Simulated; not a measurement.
## Electronic structure of CH$_{3}$BGaO (charge +1) in real space

Input file:

```
basis:
  gaussian: {orbitals: def2-TZVPD}
crystal:
  periodic: [false, false, false]
  atoms:
    - symbol: C
      position_ang: [-0.019164, 1.331007, -1.166022]
    - symbol: B
      position_ang: [-0.321198, 2.643494, -0.673035]
    - symbol: Ga
      position_ang: [1.255246, 0.002592, 0.292362]
    - symbol: O
      position_ang: [-0.472246, 3.748512, -0.049889]
    - symbol: H
      position_ang: [-0.951826, 4.534538, -0.358336]
    - symbol: H
      position_ang: [0.650086, 1.304689, -2.041076]
    - symbol: H
      position_ang: [-0.889142, 0.664230, -1.279464]
output: {forces: true, orbitals: {seedname: orbitals}}
hamiltonian: {xc: {name: PBE0}}
total_charge: 1
```

Launched as:

```sh
dft run input.yaml --threads 2 --pin off --max-ram 4350MiB --events-out events.jsonl --progress --plain --runs-dir runs
```

Geometry: B3LYP-D3(BJ)/def2-SVP.

Level of theory: isolated molecule in a Gaussian basis; Kohn-Sham density functional theory, functional PBE0.

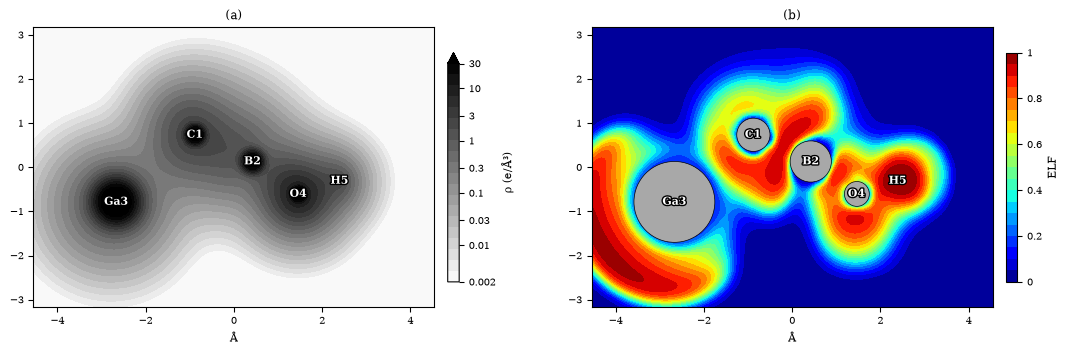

Figure 1. (a) total electron density; (b) electron localisation function on the plane of atoms C1, B2 and O4. Grey discs cover the atomic cores in the ELF map.

Read the bonding off the picture.

Atoms in the plane: C, B, Ga, O and H. B–O (1.28 Å): ρ is about 2.5 e/Å³ halfway; the ELF peaks at about 0.85 between the atoms (a short, strongly polar bond). C–B (1.43 Å): ρ is about 1.7 e/Å³ halfway; the ELF peaks at about 0.95 between the atoms: a covalent bond. C–Ga (2.35 Å): ρ at the midpoint is about 0.37 e/Å³; the ELF peaks at about 0.85 in the valence shell of C, 0.8 Å from its nucleus, and is about 0.50 at the midpoint. O–H (0.97 Å): ρ at the midpoint is about 3.8 e/Å³; the ELF climbs to about 1 towards the hydrogen, as it does in any bond to H; an ordinary covalent bond to hydrogen. The ELF also peaks beside O4, away from the bonds: lone-pair regions.

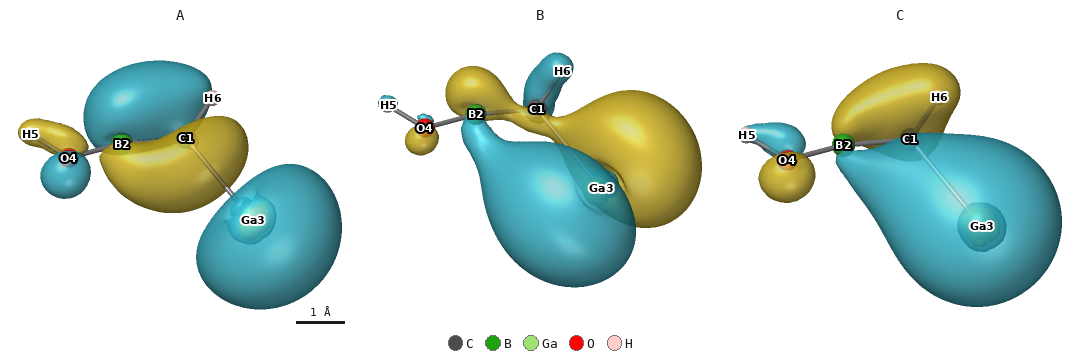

Figure 2. Three frontier orbitals at ±0.08 Å⁻³ᐟ² (yellow and cyan are the two phases), in no order.

Order the three orbitals by energy and name them.

C is the HOMO−1 (−15.25 eV). Its weight (Hirshfeld) is mainly on Ga3 (about 65 %) and C1 (about 20 %). A is the HOMO (−11.60 eV). Its weight (Hirshfeld) is mainly on Ga3 (about 45 %), C1 (about 30 %) and B2 (about 15 %). B is the LUMO (−6.30 eV). It lies mainly on Ga3 (about 85 %) and B2 (about 5 %).

What is the HOMO–LUMO gap?

5.30 eV between the orbital energies.

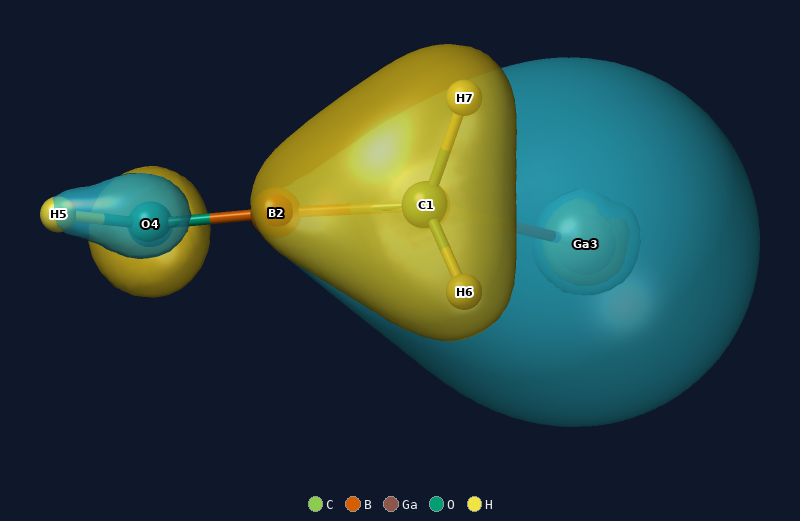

Figure 3. The HOMO−1 at ±0.08 Å⁻³ᐟ² (yellow and cyan are the two phases), seen from one side.

Describe this orbital and give its energy.

It lies mainly on Ga3 (about 65 %) and C1 (about 20 %). Its energy is −15.25 eV.

Cost: the run behind this (7 atoms in its input) needed 3.9 s of wall time on 2 threads of Arm Neoverse V2. The host was shared with other jobs. The program was a development build.
